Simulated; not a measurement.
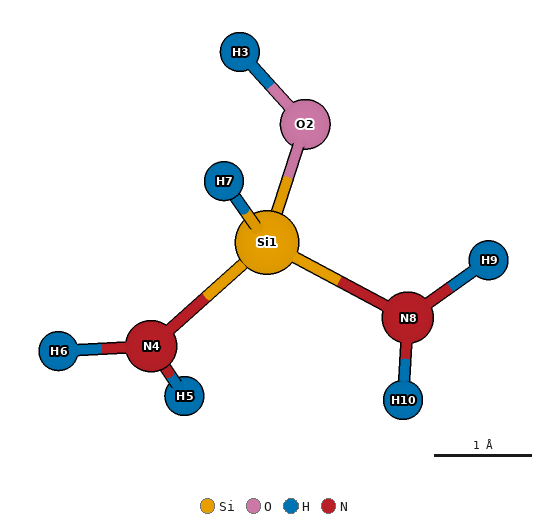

Fig. 1: The input geometry (ball-and-stick view, seen at a tilt; atoms are numbered from 1 in the order of the input). Bond lengths as drawn: H–N 0.96 to 1.09 Å, H–O 1.01 Å, H–Si 1.44 Å, N–Si 1.68 to 1.70 Å and O–Si 1.69 Å.

**SiN2H6O: molecular dynamics (part 1 of 3)**

System: SiN2H6O.
Method: RKS PBE/6-31G*.

It belongs to a series of runs on one base structure; here: dynamics from the last frame of an earlier run. Figures and captions count atoms from 1; the log counts them from 0 in places.

### The input
```yaml
crystal:
  periodic: [false, false, false]
  atoms:
    - { symbol: Si, position_ang: [-0.043779, -0.224888, -0.091115] }
    - { symbol: O, position_ang: [-0.219139, -0.344775, 1.587228] }
    - { symbol: H, position_ang: [-0.278098, 0.566038, 2.027064] }
    - { symbol: "N", position_ang: [1.523064, 0.13988, -0.63298] }
    - { symbol: H, position_ang: [2.203833, -0.659698, -0.33068] }
    - { symbol: H, position_ang: [2.045123, 0.932802, -0.804486] }
    - { symbol: H, position_ang: [-0.935897, 0.81007, -0.53767] }
    - { symbol: "N", position_ang: [-0.569981, -1.71614, -0.656408] }
    - { symbol: H, position_ang: [-1.412337, -2.118406, -0.209471] }
    - { symbol: H, position_ang: [-0.353331, -1.926222, -1.565857] }
basis:
  gaussian: { orbitals: "6-31G*" }
hamiltonian:
  xc: pbe
md:
  timestep: 0.5
  n_steps: 100
  ensemble: nve
  temperature: 400.0
  initial_velocities: maxwell_boltzmann
  seed: 157735
```

Machine: 1 thread of Arm Neoverse V1, 24 GiB of memory available, shared host.

Command:
```bash
dft run input.yaml --threads 1 --pin off --max-ram 2048MiB --backend cpu --events-out ev --progress --plain --runs-dir out
```

### Output
```
Engine: dft, aarch64-unknown-linux-gnu
Functional definition: PBE
  parameter kappa = 0.804
  parameter beta = 0.06672455060314922
  exchange = pbe_x(kappa = kappa, mu = beta*pi^2/3)
  correlation = pbe_c(beta = beta)
973 factors; their error is unknown
mean field evaluation 1: about -12976.2904 eV, gradient 9.6e1 eV
mean field evaluation 2: about -12935.9246 eV, gradient 1.6e2 eV
mean field evaluation 4: about -12993.3831 eV, gradient 1.2e1 eV
mean field evaluation 8: about -12993.6411 eV, gradient 2.7e-1 eV
mean field evaluation 16: about -12993.5848 eV, gradient 5.3e-5 eV
mean field -12993.58476267 eV, -477.5054326601 hartree, gradient 5.3e-5 eV, S^2 0.000000; 0 other end points of the search recorded, 0 dependent functions left out
the calculation of the forces begins
reference -12993.58479445 eV, -477.5054338281 hartree; 21, 21 occupied and 55, 55 virtual orbitals, 973 factors
md step     0: t =     0.00 fs  T =   400.0 K  F+E_penalty+E_count = -12993.58476267 eV  E_kin = 0.413632 eV  conserved = -12993.17113068 eV  (26 SCF iters)
these checks for a lower state are left out or cut short: starts, cluster_reference, orbital_swaps, neighbouring_geometries, increment
973 factors; their error is unknown
mean field -12993.67789684 eV, -477.5088552778 hartree, gradient 6.3e-6 eV, S^2 0.000000; 0 other end points of the search recorded, 0 dependent functions left out
the calculation of the forces begins
reference -12993.67792863 eV, -477.5088564458 hartree; 21, 21 occupied and 55, 55 virtual orbitals, 973 factors
md step     1: t =     0.50 fs  T =   487.4 K  F+E_penalty+E_count = -12993.67789684 eV  E_kin = 0.504036 eV  conserved = -12993.17386066 eV  (28 SCF iters)
[... from here on the SCF iterations and repeated set-up lines of each step are left out, up to the last step ...]
md step     2: t =     1.00 fs  T =   588.5 K  F+E_penalty+E_count = -12993.78518263 eV  E_kin = 0.608596 eV  conserved = -12993.17658651 eV  (27 SCF iters)
md step     3: t =     1.50 fs  T =   663.3 K  F+E_penalty+E_count = -12993.86393387 eV  E_kin = 0.685956 eV  conserved = -12993.17797810 eV  (29 SCF iters)
md step     4: t =     2.00 fs  T =   689.6 K  F+E_penalty+E_count = -12993.89093286 eV  E_kin = 0.713067 eV  conserved = -12993.17786558 eV  (29 SCF iters)
md step     5: t =     2.50 fs  T =   666.8 K  F+E_penalty+E_count = -12993.86632742 eV  E_kin = 0.689529 eV  conserved = -12993.17679871 eV  (30 SCF iters)
md step     6: t =     3.00 fs  T =   610.2 K  F+E_penalty+E_count = -12993.80626694 eV  E_kin = 0.630948 eV  conserved = -12993.17531932 eV  (29 SCF iters)
md step     7: t =     3.50 fs  T =   542.4 K  F+E_penalty+E_count = -12993.73454487 eV  E_kin = 0.560841 eV  conserved = -12993.17370436 eV  (30 SCF iters)
md step     8: t =     4.00 fs  T =   488.3 K  F+E_penalty+E_count = -12993.67725345 eV  E_kin = 0.504975 eV  conserved = -12993.17227853 eV  (29 SCF iters)
md step     9: t =     4.50 fs  T =   469.0 K  F+E_penalty+E_count = -12993.65669857 eV  E_kin = 0.485025 eV  conserved = -12993.17167318 eV  (29 SCF iters)
md step    10: t =     5.00 fs  T =   492.5 K  F+E_penalty+E_count = -12993.68173409 eV  E_kin = 0.509330 eV  conserved = -12993.17240418 eV  (30 SCF iters)
md step    11: t =     5.50 fs  T =   547.6 K  F+E_penalty+E_count = -12993.74054912 eV  E_kin = 0.566307 eV  conserved = -12993.17424174 eV  (29 SCF iters)
md step    12: t =     6.00 fs  T =   607.5 K  F+E_penalty+E_count = -12993.80444109 eV  E_kin = 0.628166 eV  conserved = -12993.17627530 eV  (30 SCF iters)
md step    13: t =     6.50 fs  T =   642.3 K  F+E_penalty+E_count = -12993.84169326 eV  E_kin = 0.664155 eV  conserved = -12993.17753861 eV  (29 SCF iters)
md step    14: t =     7.00 fs  T =   633.7 K  F+E_penalty+E_count = -12993.83268823 eV  E_kin = 0.655246 eV  conserved = -12993.17744186 eV  (29 SCF iters)
md step    15: t =     7.50 fs  T =   583.5 K  F+E_penalty+E_count = -12993.77933217 eV  E_kin = 0.603429 eV  conserved = -12993.17590303 eV  (30 SCF iters)
md step    16: t =     8.00 fs  T =   515.0 K  F+E_penalty+E_count = -12993.70603030 eV  E_kin = 0.532535 eV  conserved = -12993.17349554 eV  (29 SCF iters)
md step    17: t =     8.50 fs  T =   463.0 K  F+E_penalty+E_count = -12993.65020036 eV  E_kin = 0.478761 eV  conserved = -12993.17143911 eV  (26 SCF iters)
md step    18: t =     9.00 fs  T =   456.9 K  F+E_penalty+E_count = -12993.64342424 eV  E_kin = 0.472459 eV  conserved = -12993.17096529 eV  (29 SCF iters)
md step    19: t =     9.50 fs  T =   503.5 K  F+E_penalty+E_count = -12993.69306173 eV  E_kin = 0.520702 eV  conserved = -12993.17235961 eV  (30 SCF iters)
md step    20: t =    10.00 fs  T =   583.4 K  F+E_penalty+E_count = -12993.77797498 eV  E_kin = 0.603243 eV  conserved = -12993.17473153 eV  (29 SCF iters)
md step    21: t =    10.50 fs  T =   662.2 K  F+E_penalty+E_count = -12993.86158266 eV  E_kin = 0.684790 eV  conserved = -12993.17679221 eV  (30 SCF iters)
md step    22: t =    11.00 fs  T =   709.4 K  F+E_penalty+E_count = -12993.91130055 eV  E_kin = 0.733568 eV  conserved = -12993.17773287 eV  (30 SCF iters)
md step    23: t =    11.50 fs  T =   709.8 K  F+E_penalty+E_count = -12993.91147419 eV  E_kin = 0.734023 eV  conserved = -12993.17745161 eV  (30 SCF iters)
md step    24: t =    12.00 fs  T =   666.8 K  F+E_penalty+E_count = -12993.86578137 eV  E_kin = 0.689521 eV  conserved = -12993.17626011 eV  (29 SCF iters)
md step    25: t =    12.50 fs  T =   597.9 K  F+E_penalty+E_count = -12993.79282101 eV  E_kin = 0.618254 eV  conserved = -12993.17456747 eV  (30 SCF iters)
md step    26: t =    13.00 fs  T =   528.6 K  F+E_penalty+E_count = -12993.71943074 eV  E_kin = 0.546590 eV  conserved = -12993.17284114 eV  (29 SCF iters)
md step    27: t =    13.50 fs  T =   484.4 K  F+E_penalty+E_count = -12993.67265680 eV  E_kin = 0.500928 eV  conserved = -12993.17172899 eV  (30 SCF iters)
md step    28: t =    14.00 fs  T =   481.1 K  F+E_penalty+E_count = -12993.66939101 eV  E_kin = 0.497516 eV  conserved = -12993.17187536 eV  (29 SCF iters)
md step    29: t =    14.50 fs  T =   516.0 K  F+E_penalty+E_count = -12993.70690950 eV  E_kin = 0.533555 eV  conserved = -12993.17335444 eV  (30 SCF iters)
md step    30: t =    15.00 fs  T =   567.4 K  F+E_penalty+E_count = -12993.76218660 eV  E_kin = 0.586745 eV  conserved = -12993.17544159 eV  (30 SCF iters)
md step    31: t =    15.50 fs  T =   605.2 K  F+E_penalty+E_count = -12993.80289941 eV  E_kin = 0.625783 eV  conserved = -12993.17711668 eV  (29 SCF iters)
md step    32: t =    16.00 fs  T =   604.8 K  F+E_penalty+E_count = -12993.80306839 eV  E_kin = 0.625400 eV  conserved = -12993.17766801 eV  (29 SCF iters)
md step    33: t =    16.50 fs  T =   558.5 K  F+E_penalty+E_count = -12993.75438088 eV  E_kin = 0.577491 eV  conserved = -12993.17689015 eV  (29 SCF iters)
md step    34: t =    17.00 fs  T =   478.2 K  F+E_penalty+E_count = -12993.66954311 eV  E_kin = 0.494463 eV  conserved = -12993.17507968 eV  (29 SCF iters)
md step    35: t =    17.50 fs  T =   391.0 K  F+E_penalty+E_count = -12993.57734838 eV  E_kin = 0.404334 eV  conserved = -12993.17301467 eV  (27 SCF iters)
md step    36: t =    18.00 fs  T =   327.5 K  F+E_penalty+E_count = -12993.51028850 eV  E_kin = 0.338611 eV  conserved = -12993.17167709 eV  (30 SCF iters)
md step    37: t =    18.50 fs  T =   307.2 K  F+E_penalty+E_count = -12993.48938104 eV  E_kin = 0.317683 eV  conserved = -12993.17169758 eV  (30 SCF iters)
md step    38: t =    19.00 fs  T =   330.2 K  F+E_penalty+E_count = -12993.51442110 eV  E_kin = 0.341405 eV  conserved = -12993.17301589 eV  (29 SCF iters)
md step    39: t =    19.50 fs  T =   376.9 K  F+E_penalty+E_count = -12993.56477814 eV  E_kin = 0.389787 eV  conserved = -12993.17499127 eV  (29 SCF iters)
md step    40: t =    20.00 fs  T =   418.4 K  F+E_penalty+E_count = -12993.60938761 eV  E_kin = 0.432666 eV  conserved = -12993.17672125 eV  (30 SCF iters)
md step    41: t =    20.50 fs  T =   428.9 K  F+E_penalty+E_count = -12993.62097416 eV  E_kin = 0.443561 eV  conserved = -12993.17741350 eV  (29 SCF iters)
md step    42: t =    21.00 fs  T =   398.2 K  F+E_penalty+E_count = -12993.58849781 eV  E_kin = 0.411767 eV  conserved = -12993.17673032 eV  (30 SCF iters)
md step    43: t =    21.50 fs  T =   336.1 K  F+E_penalty+E_count = -12993.52245256 eV  E_kin = 0.347506 eV  conserved = -12993.17494702 eV  (30 SCF iters)
md step    44: t =    22.00 fs  T =   268.6 K  F+E_penalty+E_count = -12993.45056171 eV  E_kin = 0.277717 eV  conserved = -12993.17284422 eV  (29 SCF iters)
md step    45: t =    22.50 fs  T =   226.5 K  F+E_penalty+E_count = -12993.40557591 eV  E_kin = 0.234204 eV  conserved = -12993.17137197 eV  (31 SCF iters)
md step    46: t =    23.00 fs  T =   231.3 K  F+E_penalty+E_count = -12993.41042659 eV  E_kin = 0.239199 eV  conserved = -12993.17122787 eV  (30 SCF iters)
md step    47: t =    23.50 fs  T =   285.2 K  F+E_penalty+E_count = -12993.46737361 eV  E_kin = 0.294873 eV  conserved = -12993.17250078 eV  (29 SCF iters)
md step    48: t =    24.00 fs  T =   369.5 K  F+E_penalty+E_count = -12993.55664845 eV  E_kin = 0.382067 eV  conserved = -12993.17458119 eV  (30 SCF iters)
md step    49: t =    24.50 fs  T =   453.8 K  F+E_penalty+E_count = -12993.64577036 eV  E_kin = 0.469247 eV  conserved = -12993.17652291 eV  (30 SCF iters)
md step    50: t =    25.00 fs  T =   509.2 K  F+E_penalty+E_count = -12993.70412855 eV  E_kin = 0.526540 eV  conserved = -12993.17758890 eV  (29 SCF iters)
md step    51: t =    25.50 fs  T =   519.6 K  F+E_penalty+E_count = -12993.71480390 eV  E_kin = 0.537328 eV  conserved = -12993.17747610 eV  (29 SCF iters)
md step    52: t =    26.00 fs  T =   486.9 K  F+E_penalty+E_count = -12993.67978748 eV  E_kin = 0.503543 eV  conserved = -12993.17624424 eV  (29 SCF iters)
md step    53: t =    26.50 fs  T =   430.0 K  F+E_penalty+E_count = -12993.61897541 eV  E_kin = 0.444658 eV  conserved = -12993.17431746 eV  (30 SCF iters)
md step    54: t =    27.00 fs  T =   377.6 K  F+E_penalty+E_count = -12993.56301384 eV  E_kin = 0.390499 eV  conserved = -12993.17251529 eV  (27 SCF iters)
md step    55: t =    27.50 fs  T =   356.5 K  F+E_penalty+E_count = -12993.54033097 eV  E_kin = 0.368621 eV  conserved = -12993.17171001 eV  (29 SCF iters)
md step    56: t =    28.00 fs  T =   378.7 K  F+E_penalty+E_count = -12993.56382294 eV  E_kin = 0.391588 eV  conserved = -12993.17223464 eV  (31 SCF iters)
md step    57: t =    28.50 fs  T =   437.0 K  F+E_penalty+E_count = -12993.62561689 eV  E_kin = 0.451873 eV  conserved = -12993.17374421 eV  (30 SCF iters)
md step    58: t =    29.00 fs  T =   509.1 K  F+E_penalty+E_count = -12993.70207553 eV  E_kin = 0.526483 eV  conserved = -12993.17559216 eV  (30 SCF iters)
md step    59: t =    29.50 fs  T =   567.6 K  F+E_penalty+E_count = -12993.76403267 eV  E_kin = 0.586931 eV  conserved = -12993.17710119 eV  (30 SCF iters)
md step    60: t =    30.00 fs  T =   590.2 K  F+E_penalty+E_count = -12993.78795957 eV  E_kin = 0.610342 eV  conserved = -12993.17761728 eV  (28 SCF iters)
md step    61: t =    30.50 fs  T =   570.2 K  F+E_penalty+E_count = -12993.76635795 eV  E_kin = 0.589644 eV  conserved = -12993.17671440 eV  (29 SCF iters)
md step    62: t =    31.00 fs  T =   521.5 K  F+E_penalty+E_count = -12993.71390095 eV  E_kin = 0.539305 eV  conserved = -12993.17459559 eV  (30 SCF iters)
md step    63: t =    31.50 fs  T =   475.1 K  F+E_penalty+E_count = -12993.66358906 eV  E_kin = 0.491301 eV  conserved = -12993.17228836 eV  (30 SCF iters)
md step    64: t =    32.00 fs  T =   463.8 K  F+E_penalty+E_count = -12993.65076271 eV  E_kin = 0.479608 eV  conserved = -12993.17115511 eV  (30 SCF iters)
md step    65: t =    32.50 fs  T =   503.6 K  F+E_penalty+E_count = -12993.69265843 eV  E_kin = 0.520753 eV  conserved = -12993.17190525 eV  (30 SCF iters)
md step    66: t =    33.00 fs  T =   583.9 K  F+E_penalty+E_count = -12993.77781750 eV  E_kin = 0.603760 eV  conserved = -12993.17405738 eV  (30 SCF iters)
md step    67: t =    33.50 fs  T =   673.7 K  F+E_penalty+E_count = -12993.87304529 eV  E_kin = 0.696633 eV  conserved = -12993.17641264 eV  (29 SCF iters)
md step    68: t =    34.00 fs  T =   738.3 K  F+E_penalty+E_count = -12993.94136428 eV  E_kin = 0.763422 eV  conserved = -12993.17794266 eV  (29 SCF iters)
md step    69: t =    34.50 fs  T =   754.3 K  F+E_penalty+E_count = -12993.95816875 eV  E_kin = 0.779958 eV  conserved = -12993.17821071 eV  (29 SCF iters)
md step    70: t =    35.00 fs  T =   717.2 K  F+E_penalty+E_count = -12993.91882215 eV  E_kin = 0.741593 eV  conserved = -12993.17722877 eV  (29 SCF iters)
md step    71: t =    35.50 fs  T =   641.7 K  F+E_penalty+E_count = -12993.83885122 eV  E_kin = 0.663552 eV  conserved = -12993.17529964 eV  (30 SCF iters)
md step    72: t =    36.00 fs  T =   556.7 K  F+E_penalty+E_count = -12993.74877424 eV  E_kin = 0.575667 eV  conserved = -12993.17310734 eV  (29 SCF iters)
md step    73: t =    36.50 fs  T =   494.4 K  F+E_penalty+E_count = -12993.68290941 eV  E_kin = 0.511269 eV  conserved = -12993.17164076 eV  (27 SCF iters)
md step    74: t =    37.00 fs  T =   476.3 K  F+E_penalty+E_count = -12993.66417417 eV  E_kin = 0.492581 eV  conserved = -12993.17159348 eV  (29 SCF iters)
md step    75: t =    37.50 fs  T =   503.6 K  F+E_penalty+E_count = -12993.69361990 eV  E_kin = 0.520768 eV  conserved = -12993.17285209 eV  (29 SCF iters)
md step    76: t =    38.00 fs  T =   557.9 K  F+E_penalty+E_count = -12993.75173965 eV  E_kin = 0.576965 eV  conserved = -12993.17477512 eV  (29 SCF iters)
md step    77: t =    38.50 fs  T =   610.6 K  F+E_penalty+E_count = -12993.80812302 eV  E_kin = 0.631438 eV  conserved = -12993.17668474 eV  (29 SCF iters)
md step    78: t =    39.00 fs  T =   633.2 K  F+E_penalty+E_count = -12993.83264573 eV  E_kin = 0.654734 eV  conserved = -12993.17791192 eV  (28 SCF iters)
md step    79: t =    39.50 fs  T =   608.1 K  F+E_penalty+E_count = -12993.80657735 eV  E_kin = 0.628791 eV  conserved = -12993.17778676 eV  (28 SCF iters)
md step    80: t =    40.00 fs  T =   538.4 K  F+E_penalty+E_count = -12993.73279416 eV  E_kin = 0.556760 eV  conserved = -12993.17603405 eV  (28 SCF iters)
md step    81: t =    40.50 fs  T =   450.5 K  F+E_penalty+E_count = -12993.63914980 eV  E_kin = 0.465843 eV  conserved = -12993.17330729 eV  (28 SCF iters)
md step    82: t =    41.00 fs  T =   383.5 K  F+E_penalty+E_count = -12993.56771308 eV  E_kin = 0.396572 eV  conserved = -12993.17114097 eV  (29 SCF iters)
md step    83: t =    41.50 fs  T =   368.1 K  F+E_penalty+E_count = -12993.55156517 eV  E_kin = 0.380664 eV  conserved = -12993.17090109 eV  (30 SCF iters)
md step    84: t =    42.00 fs  T =   408.0 K  F+E_penalty+E_count = -12993.59457745 eV  E_kin = 0.421939 eV  conserved = -12993.17263820 eV  (29 SCF iters)
md step    85: t =    42.50 fs  T =   478.9 K  F+E_penalty+E_count = -12993.67036436 eV  E_kin = 0.495186 eV  conserved = -12993.17517833 eV  (29 SCF iters)
md step    86: t =    43.00 fs  T =   543.7 K  F+E_penalty+E_count = -12993.73941790 eV  E_kin = 0.562206 eV  conserved = -12993.17721193 eV  (28 SCF iters)
md step    87: t =    43.50 fs  T =   571.7 K  F+E_penalty+E_count = -12993.76923678 eV  E_kin = 0.591198 eV  conserved = -12993.17803835 eV  (29 SCF iters)
md step    88: t =    44.00 fs  T =   549.8 K  F+E_penalty+E_count = -12993.74609717 eV  E_kin = 0.568581 eV  conserved = -12993.17751613 eV  (29 SCF iters)
md step    89: t =    44.50 fs  T =   485.7 K  F+E_penalty+E_count = -12993.67804300 eV  E_kin = 0.502245 eV  conserved = -12993.17579766 eV  (29 SCF iters)
md step    90: t =    45.00 fs  T =   405.1 K  F+E_penalty+E_count = -12993.59229535 eV  E_kin = 0.418912 eV  conserved = -12993.17338341 eV  (30 SCF iters)
md step    91: t =    45.50 fs  T =   343.6 K  F+E_penalty+E_count = -12993.52661694 eV  E_kin = 0.355331 eV  conserved = -12993.17128575 eV  (29 SCF iters)
md step    92: t =    46.00 fs  T =   331.4 K  F+E_penalty+E_count = -12993.51333602 eV  E_kin = 0.342702 eV  conserved = -12993.17063386 eV  (27 SCF iters)
md step    93: t =    46.50 fs  T =   377.8 K  F+E_penalty+E_count = -12993.56245832 eV  E_kin = 0.390667 eV  conserved = -12993.17179119 eV  (31 SCF iters)
md step    94: t =    47.00 fs  T =   466.2 K  F+E_penalty+E_count = -12993.65622426 eV  E_kin = 0.482139 eV  conserved = -12993.17408527 eV  (30 SCF iters)
md step    95: t =    47.50 fs  T =   563.3 K  F+E_penalty+E_count = -12993.75891510 eV  E_kin = 0.582453 eV  conserved = -12993.17646260 eV  (30 SCF iters)
md step    96: t =    48.00 fs  T =   633.3 K  F+E_penalty+E_count = -12993.83302120 eV  E_kin = 0.654919 eV  conserved = -12993.17810233 eV  (30 SCF iters)
md step    97: t =    48.50 fs  T =   651.9 K  F+E_penalty+E_count = -12993.85266004 eV  E_kin = 0.674168 eV  conserved = -12993.17849231 eV  (30 SCF iters)
md step    98: t =    49.00 fs  T =   613.7 K  F+E_penalty+E_count = -12993.81204100 eV  E_kin = 0.634626 eV  conserved = -12993.17741475 eV  (29 SCF iters)
md step    99: t =    49.50 fs  T =   535.2 K  F+E_penalty+E_count = -12993.72858566 eV  E_kin = 0.553439 eV  conserved = -12993.17514659 eV  (30 SCF iters)
these checks for a lower state are left out or cut short: starts, cluster_reference, orbital_swaps, neighbouring_geometries, increment
973 factors; their error is unknown
mean field -12993.63789473 eV, -477.5073852274 hartree, gradient 9.6e-6 eV, S^2 0.000000; 0 other end points of the search recorded, 0 dependent functions left out
the calculation of the forces begins
reference -12993.63792637 eV, -477.5073863899 hartree; 21, 21 occupied and 55, 55 virtual orbitals, 973 factors
973 factors; their error is unknown
mean field evaluation 832: about -12993.6379 eV, gradient 5.5e-5 eV
mean field -12993.63789473 eV, -477.5073852274 hartree, gradient 1.7e-5 eV, S^2 0.000000; 1 other end points of the search recorded, 0 dependent functions left out
the calculation of the forces begins
reference -12993.63792637 eV, -477.5073863899 hartree; 21, 21 occupied and 55, 55 virtual orbitals, 973 factors
md step   100: t =    50.00 fs  T =   449.9 K  F+E_penalty+E_count = -12993.63789473 eV  E_kin = 0.465251 eV  conserved = -12993.17264362 eV  (27 SCF iters)
```

Run time: the PBE/6-31G* dynamics run behind this (10 atoms in its input) took 4.5 min (wall time) on one thread of Arm Neoverse V1. The machine was shared with other jobs. The program was a development build.
